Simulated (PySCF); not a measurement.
# Si₃P₃H₁₁: runs on many settings, part 2 of 2

PySCF 2.14.0. Atoms count from 0. Earlier steps stand in the parts before.

## (6) Indirect couplings: LC-wPBE/pcSseg-0

What the job is given:

```
{"job": {"kind": "j", "xc": "LC-wPBE", "basis": "pcSseg-0"}, "charge": 0, "multiplicity": 1}
Si     3.182968    -0.461701    -0.168399
P      1.697528     0.888767    -1.184636
P     -0.063244    -0.344304    -1.258307
P     -0.643661    -0.131613     0.804328
Si    -2.546902    -1.305333     0.650803
Si    -1.367005     1.989002     0.659413
H      3.342059    -1.746976    -0.866191
H      4.435966     0.292329    -0.186992
H      2.706953    -0.695074     1.197032
H      2.053925     0.582578    -2.491405
H      0.482570    -1.616919    -1.081607
H     -3.245973    -1.047358     1.909237
H     -2.157836    -2.714021     0.532510
H     -3.366631    -0.916277    -0.500193
H     -0.205637     2.836404     0.940765
H     -2.390260     2.116974     1.698856
H     -1.921819     2.285551    -0.665121
```

Level: LC-wPBE/pcSseg-0 indirect spin-spin coupling, non-relativistic, gas phase.

The log of the run:

```text
coarse grid: 16568 points
cycle   1  E = -1895.9202637243  dE =  1.400e-01  |g| = 3.117e-01  |ddm| = 4.205e+00
cycle   2  E = -1895.9571010255  dE = -3.684e-02  |g| = 1.065e-01  |ddm| = 9.764e-01
cycle   3  E = -1895.9602632685  dE = -3.162e-03  |g| = 2.440e-02  |ddm| = 1.946e-01
cycle   4  E = -1895.9605137916  dE = -2.505e-04  |g| = 8.544e-03  |ddm| = 7.246e-02
cycle   5  E = -1895.9605420094  dE = -2.822e-05  |g| = 1.989e-03  |ddm| = 2.513e-02
cycle   6  E = -1895.9605462381  dE = -4.229e-06  |g| = 5.418e-04  |ddm| = 1.055e-02
final grid: 130648 points
cycle   7  E = -1896.2679398690  dE = -2.937e-05  |g| = 3.305e-03  |ddm| = 3.809e-02
cycle   8  E = -1896.2679418770  dE = -2.008e-06  |g| = 1.287e-03  |ddm| = 7.476e-03
cycle   9  E = -1896.2679423319  dE = -4.549e-07  |g| = 1.880e-04  |ddm| = 2.808e-03
cycle  10  E = -1896.2679423503  dE = -1.832e-08  |g| = 7.092e-05  |ddm| = 6.456e-04
cycle  11  E = -1896.2679423530  dE = -2.768e-09  |g| = 1.479e-05  |ddm| = 2.556e-04
cycle  12  E = -1896.2679423532  dE = -1.546e-10  |g| = 5.186e-06  |ddm| = 6.275e-05
converged SCF energy = -1896.2679423532

Indirect spin-spin couplings (Hz)
  i      j    bonds     total        FC       PSO       DSO        SD
  0 Si   1 P    1    186.821   192.536     6.515    -0.098   -12.132
  0 Si   2 P    2    -17.815   -20.283     1.709    -0.013     0.771
  0 Si   3 P    3    -15.686   -15.872     0.210    -0.029     0.005
  0 Si   4 Si   4     -1.075    -1.070     0.012    -0.017     0.000
  0 Si   5 Si   4     -0.800    -0.775     0.003    -0.014    -0.014
  0 Si   6 H    1   -259.229  -259.341     0.001    -0.283     0.394
  0 Si   7 H    1   -272.218  -272.413     0.081    -0.268     0.382
  0 Si   8 H    1   -290.000  -290.196     0.125    -0.300     0.371
  0 Si   9 H    2     10.811    10.691     0.121     0.006    -0.007
  0 Si  10 H    3    -15.342   -15.173    -0.027    -0.228     0.086
  0 Si  11 H    5      0.319     0.228    -0.020     0.105     0.006
  0 Si  13 H    5     -0.412    -0.515    -0.027     0.118     0.011
  0 Si  14 H    5     -0.360    -0.372    -0.008    -0.008     0.028
  1 P    2 P    1   -624.567  -676.435     3.329     0.282    48.257
  1 P    3 P    2    301.558   298.838     1.933     0.090     0.697
  1 P    4 Si   3    -57.247   -57.048     0.134     0.061    -0.394
  1 P    5 Si   3    -19.952   -20.079     0.206    -0.034    -0.045
  1 P    6 H    2    -11.666   -10.870    -0.542    -0.215    -0.040
  1 P    7 H    2     41.716    41.726     0.030    -0.080     0.040
  1 P    8 H    2     29.488    29.557    -0.015    -0.094     0.039
  1 P    9 H    1    198.094   193.169     5.383     0.955    -1.413
  1 P   10 H    2     20.554    20.943    -0.177    -0.010    -0.202
  1 P   11 H    4      8.022     8.277     0.084    -0.343     0.004
  1 P   12 H    4     -3.271    -3.111     0.028    -0.258     0.070
  1 P   13 H    4     -3.104    -3.043     0.061    -0.239     0.117
  1 P   14 H    4      4.693     3.848     0.392     0.392     0.061
  1 P   15 H    4      8.330     8.492     0.229    -0.363    -0.028
  1 P   16 H    4      2.600     2.331     0.196     0.135    -0.063
  2 P    3 P    1   -178.657  -254.422    18.992     0.327    56.445
  2 P    4 Si   2    -45.161   -45.682     0.232    -0.033     0.322
  2 P    5 Si   2    -32.067   -32.860     0.595    -0.032     0.230
  2 P    6 H    3      3.095     3.712    -0.579     0.117    -0.155
  2 P    7 H    3    -17.883   -16.823    -0.507    -0.464    -0.088
  2 P    8 H    3     -0.644     0.665    -1.009     0.069    -0.370
  2 P    9 H    2     23.087    22.191     0.585     0.202     0.108
  2 P   10 H    1    126.155   124.324     2.743     1.142    -2.054
  2 P   11 H    3     44.733    45.257     0.080    -0.464    -0.139
  2 P   12 H    3      4.886     4.697     0.231     0.118    -0.160
  2 P   13 H    3      5.942     5.512     0.324     0.259    -0.153
  2 P   14 H    3     -1.108    -1.161     0.271    -0.070    -0.148
  2 P   15 H    3     30.621    31.073     0.105    -0.432    -0.125
  2 P   16 H    3     10.747    10.096     0.410     0.362    -0.122
  3 P    4 Si   1    192.859   196.326     7.348    -0.121   -10.693
  3 P    5 Si   1    186.052   190.760     6.327    -0.127   -10.909
  3 P    6 H    4     -0.780    -0.914     0.249    -0.066    -0.049
  3 P    8 H    4      1.323     0.379     0.422     0.496     0.026
  3 P    9 H    3     35.705    36.279     0.066    -0.528    -0.112
  3 P   10 H    2     25.223    23.425     1.413     0.267     0.118
  3 P   11 H    2     36.032    36.139    -0.130    -0.005     0.028
  3 P   12 H    2     41.854    41.821     0.054    -0.035     0.013
  3 P   13 H    2     -9.199    -8.533    -0.487    -0.159    -0.020
  3 P   14 H    2     51.084    50.952     0.082     0.002     0.048
  3 P   15 H    2     23.853    24.084    -0.246    -0.003     0.018
  3 P   16 H    2     -9.503    -8.887    -0.484    -0.124    -0.008
  4 Si   5 Si   2    -14.203   -14.010    -0.086     0.003    -0.110
  4 Si   8 H    5      0.205     0.191    -0.016     0.032    -0.002
  4 Si   9 H    4     -1.935    -2.081    -0.029     0.169     0.006
  4 Si  10 H    3      0.671     0.681    -0.006    -0.061     0.056
  4 Si  11 H    1   -272.193  -272.372     0.088    -0.293     0.384
  4 Si  12 H    1   -280.278  -280.462     0.093    -0.296     0.387
  4 Si  13 H    1   -271.673  -271.834     0.096    -0.307     0.371
  4 Si  14 H    3    -13.010   -13.225    -0.033     0.234     0.014
  4 Si  15 H    3     -4.375    -4.377     0.010    -0.071     0.062
  4 Si  16 H    3     -1.530    -1.564    -0.006    -0.008     0.048
  5 Si   6 H    5     -0.204    -0.324    -0.028     0.142     0.007
  5 Si   7 H    5      0.159     0.071    -0.017     0.095     0.010
  5 Si   9 H    4     -1.088    -1.263    -0.023     0.171     0.026
  5 Si  10 H    3    -16.697   -16.979    -0.008     0.274     0.015
  5 Si  11 H    3     -1.603    -1.651     0.017    -0.021     0.053
  5 Si  12 H    3    -13.187   -13.418    -0.024     0.237     0.018
  5 Si  13 H    3     -3.998    -4.009     0.008    -0.052     0.055
  5 Si  14 H    1   -301.687  -301.935     0.206    -0.321     0.362
  5 Si  15 H    1   -261.336  -261.503     0.081    -0.311     0.397
  5 Si  16 H    1   -274.909  -275.078     0.129    -0.332     0.372
  6 H    7 H    2     -5.315    -3.676     0.224    -1.862         -
  6 H    8 H    2     -5.636    -4.174     0.193    -1.656         -
  6 H    9 H    3      3.575     3.146    -0.092     0.520         -
  6 H   10 H    4      1.153    -0.428    -0.332     1.914         -
  6 H   11 H    6     -0.451    -0.007     0.089    -0.532         -
  6 H   13 H    6     -0.337     0.017     0.080    -0.434         -
  6 H   14 H    6     -0.439     0.107     0.108    -0.654         -
  6 H   15 H    6     -0.456     0.191     0.129    -0.776         -
  6 H   16 H    6     -0.579    -0.011     0.123    -0.691         -
  7 H    8 H    2     -9.403    -7.714     0.227    -1.916         -
  7 H    9 H    3     -0.168     0.055     0.024    -0.248         -
  7 H   10 H    4     -1.170    -0.258     0.132    -1.044         -
  7 H   11 H    6     -0.324     0.214     0.106    -0.644         -
  7 H   12 H    6     -0.465     0.015     0.093    -0.573         -
  7 H   13 H    6     -0.466     0.131     0.122    -0.719         -
  7 H   15 H    6     -0.572    -0.024     0.105    -0.654         -
  7 H   16 H    6     -0.545    -0.035     0.106    -0.617         -
  8 H    9 H    3      7.223     8.891     0.239    -1.907         -
  8 H   10 H    4      0.197    -0.581    -0.182     0.960         -
  8 H   11 H    6     -0.168     0.005     0.039    -0.212         -
  8 H   13 H    6     -0.365     0.112     0.103    -0.580         -
  8 H   14 H    6      0.352    -0.010    -0.068     0.430         -
  8 H   15 H    6     -0.295    -0.011     0.059    -0.343         -
  8 H   16 H    6     -0.492     0.003     0.107    -0.602         -
  9 H   10 H    3      0.280     0.160    -0.046     0.166         -
  9 H   11 H    5     -0.425     0.395     0.161    -0.981         -
  9 H   12 H    5     -0.706    -0.202     0.103    -0.608         -
  9 H   13 H    5     -0.649    -0.209     0.092    -0.532         -
  9 H   14 H    5     -0.590     0.116     0.122    -0.828         -
  9 H   15 H    5     -0.998     0.018     0.183    -1.198         -
  9 H   16 H    5     -0.276    -0.001     0.048    -0.323         -
 10 H   11 H    4     -1.510    -0.607     0.145    -1.048         -
 10 H   12 H    4      0.948    -0.120    -0.231     1.299         -
 10 H   13 H    4     -0.206    -0.000     0.036    -0.241         -
 10 H   14 H    4     -1.476    -0.476     0.183    -1.182         -
 10 H   15 H    4      1.456     2.590     0.210    -1.344         -
 10 H   16 H    4     -1.418    -0.305     0.194    -1.307         -
 11 H   12 H    2     -9.119    -7.462     0.230    -1.887         -
 11 H   13 H    2     -5.329    -3.719     0.213    -1.823         -
 11 H   14 H    4     -1.029    -0.291     0.122    -0.861         -
 11 H   15 H    4      0.778    -0.176    -0.196     1.150         -
 11 H   16 H    4     -0.483    -0.102     0.062    -0.444         -
 12 H   13 H    2     -4.345    -2.854     0.200    -1.691         -
 12 H   14 H    4      1.596     2.615     0.185    -1.204         -
 12 H   15 H    4     -1.053    -0.157     0.146    -1.041         -
 12 H   16 H    4     -1.214    -0.397     0.142    -0.958         -
 13 H   14 H    4     -1.345    -0.443     0.155    -1.057         -
 13 H   16 H    4      0.692    -0.118    -0.163     0.972         -
 14 H   15 H    2     -7.932    -6.333     0.212    -1.811         -
 14 H   16 H    2     -4.671    -3.205     0.187    -1.653         -
 15 H   16 H    2     -5.878    -4.345     0.195    -1.728         -
```

Run time: 42 s. Hardware: 1 thread of Arm Neoverse V2, shared host; peak memory 0.7 GiB.

This basis has no tight s functions, so the Fermi-contact terms are rough.

Couplings of 1 Hz or more over one to four bonds, nine at most for each number, with means over like pairs (isotopes 1H, 31P, 29Si):

| pair | bonds | J (Hz) | Fermi contact (Hz) | dihedral (°) |
| --- | --- | --- | --- | --- |
| P1–P2 | 1 | -624.6 | -676.4 | – |
| Si4–H11 | 1 | -277.0 | -277.2 | – |
| Si0–H6 | 1 | -273.8 | -274.0 | – |
| P1–H9 | 1 | 198.1 | 193.2 | – |
| P3–Si4 | 1 | 189.5 | 193.5 | – |
| Si0–P1 | 1 | 186.8 | 192.5 | – |
| P2–P3 | 1 | -178.7 | -254.4 | – |
| P2–H10 | 1 | 126.2 | 124.3 | – |
| P1–P3 | 2 | 301.6 | 298.8 | – |
| P2–Si4 | 2 | -38.6 | -39.3 | – |
| P3–H10 | 2 | 25.2 | 23.4 | – |
| P2–H9 | 2 | 23.1 | 22.2 | – |
| P3–H11 | 2 | 22.4 | 22.6 | – |
| P1–H10 | 2 | 20.6 | 20.9 | – |
| P1–H6 | 2 | 19.8 | 20.1 | – |
| Si0–P2 | 2 | -17.8 | -20.3 | – |
| Si4–Si5 | 2 | -14.2 | -14.0 | – |
| P1–Si4 | 3 | -38.6 | -38.6 | – |
| P3–H9 | 3 | 35.7 | 36.3 | 175 |
| P2–H11 | 3 | 16.0 | 15.9 | – |
| Si0–P3 | 3 | -15.7 | -15.9 | 77 |
| Si0–H10 | 3 | -15.3 | -15.2 | -19 |
| Si4–H10 | 3 | -8.0 | -8.1 | – |
| Si4–H14 | 3 | -6.3 | -6.4 | – |
| P2–H6 | 3 | -5.1 | -4.1 | – |
| H6–H9 | 3 | 3.5 | 4.0 | – |
| P1–H11 | 4 | 2.9 | 2.8 | – |
| Si4–H9 | 4 | -1.5 | -1.7 | – |

Means hide unlike values in this fixed geometry: P3–H11 from -9.5 to 51.1 Hz; P1–H6 from -11.7 to 41.7 Hz; P1–Si4 from -57.2 to -20.0 Hz. They hold only if the pairs exchange fast.

The spin-dipole term was solved for some atoms only; pairs without it lack that part.

Shifts (PBE0/pcSseg-1, unscaled) and these couplings together give the proton spectrum at 300 MHz below.

¹H NMR δ 4.35 (ddd, J = 19.8, 5.1, 3.5 Hz, 3H), 4.14 (ddd, J = 22.4, 16.0, 2.9 Hz, 6H), 3.40 (ddd, J = 126.2, 25.2, 20.6 Hz, 1H), 2.05 (m, 1H).

## (7) Run by run: electronic excitations

Excitations and ground-state properties, with basis size and wall time:

```
                         run  lowest singlet (eV)  brightest (eV)      f  gap (eV)  α (Å³)  μ (D)  functions  time
              PBE0/def2-SVPD                 4.62            4.89  0.059      5.79   24.92   0.56        232  51 s
BLYP/ANO-RCC-VDZP in benzene                 4.19            4.47  0.072      4.08   28.33   0.64        163  31 s
```

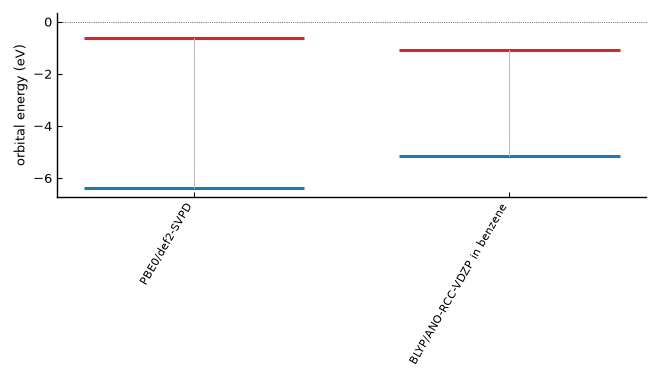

HOMO (blue) and LUMO (red) run by run.

## (8) What came out

The summary covers parts 1 to 2.

```
                                                                quantity                                            value
  ¹H shifts against TMS (PBE0/pcSseg-1, means over atoms taken as alike)                       4.35, 4.14, 3.40, 2.05 ppm
²⁹Si shifts against TMS (PBE0/pcSseg-1, means over atoms taken as alike)                                 -72.5, -74.4 ppm
                                ³¹P shifts against H3PO4 (PBE0/pcSseg-1)                       -156.5, -276.1, -298.1 ppm
                                         lowest singlet (PBE0/def2-SVPD)                      4.62 eV (268 nm), f = 0.004
                                brightest single state of those computed                      state 3, 4.89 eV, f = 0.059
                                                          lowest triplet                                          4.08 eV
                        largest coupling of the table (LC-wPBE/pcSseg-0)                         ¹J(P,P) P1–P2, -624.6 Hz
                                             range of the lowest singlet                                  4.19 to 4.62 eV
                                           property runs in this session  5, of which 1 failed and 0 gave unsound results
```

What this shows: Single values in the summary come from the first sound run of each kind (PBE0/pcSseg-1; PBE0/def2-SVPD; LC-wPBE/pcSseg-0), which need not be the best level. At PBE0/pcSseg-1: The widest tensor belongs to P1: span 180 ppm, with a paramagnetic part of -375 ppm. The lowest singlet, at 4.62 eV, is HOMO→LUMO 0.92 and is weak; of the 6 states computed, the strongest absorption comes from state 3 at 4.89 eV. The lowest triplet lies 0.55 eV below the lowest singlet (triplets in Tamm-Dancoff, singlets in full TDDFT). Of the pairs tabulated at LC-wPBE/pcSseg-0, P1–P2 couples most strongly (-624.6 Hz; Fermi contact -676.4 Hz). Couplings across rotatable bonds belong to this one conformer; where others are populated, the observed values are averages. The lowest singlet runs from 4.19 eV (BLYP/ANO-RCC-VDZP in benzene) to 4.62 eV (PBE0/def2-SVPD), while the orbital gap spans 4.08 to 5.79 eV. The lowest state need not be the same one in every run. Couplings from bases without tight functions are rough.
